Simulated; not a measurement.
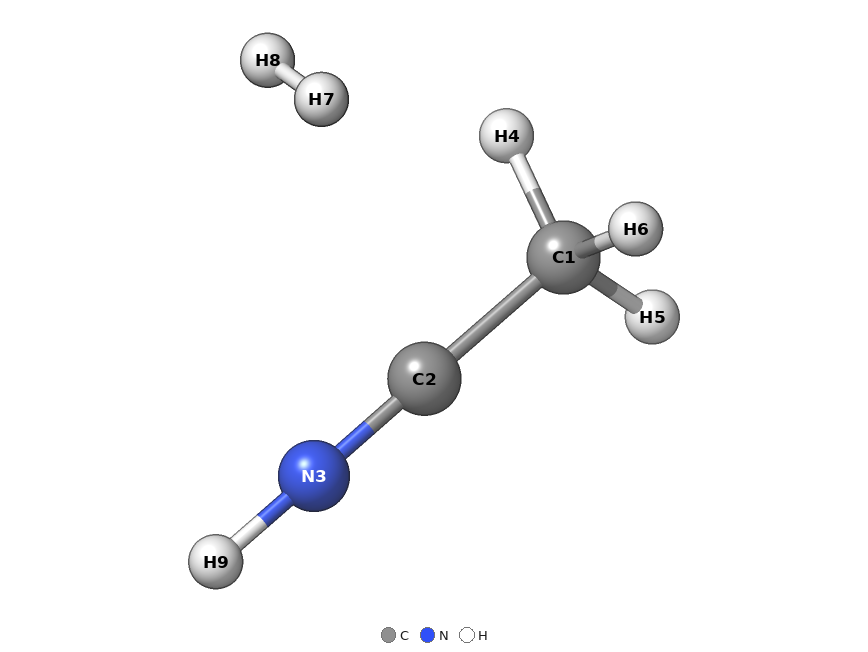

The atoms are numbered. Charge +1, singlet. The computed structure is the end point of a PBE0-D4/def2-TZVP optimisation. No frequency run is at hand to confirm it as a minimum.

Give the bond lengths.

| bond | length (Å) |
| --- | --- |
| C1–C2 | 1.427 |
| C1–H4 | 1.094 |
| C1–H5 | 1.094 |
| C1–H6 | 1.094 |
| C2–N3 | 1.137 |
| N3–H9 | 1.008 |
| H7–H8 | 0.748 |

Cost: the PBE0-D4/def2-TZVP run behind this (9 atoms in its input) needed 22 s (wall time) on 2 threads of Arm Neoverse V1. The host was shared, so the time is rough. The program was a development build.
